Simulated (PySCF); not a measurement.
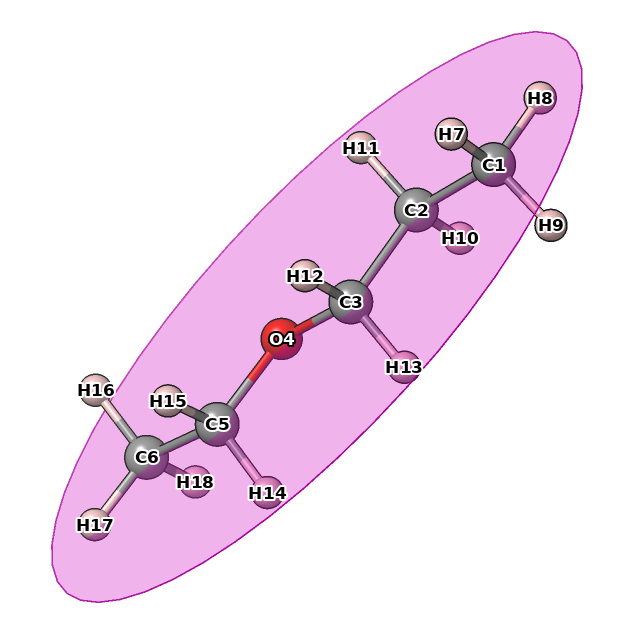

A disc through the centre of mass is drawn in. Distant atoms are faded towards the background colour. The computed structure is the end point of a PBE0-D3(BJ)/def2-SVP optimisation. No frequency run is at hand to confirm it as a minimum.

**Is the plane of the disc a mirror plane of the structure?**

Yes. The reflection leaves C1, C2, C3, O4, C5, C6, H8, H17 in place and moves H7 ↔ H9; H10 ↔ H11; H12 ↔ H13; H14 ↔ H15; H16 ↔ H18. The point group is Cs.

Timing: the PBE0-D3(BJ)/def2-SVP geometry optimisation behind this (18 atoms in its input) took 26 s of wall time on one thread of AMD EPYC 9R45, with a peak memory of 0.62 GiB. The host was shared with other jobs.
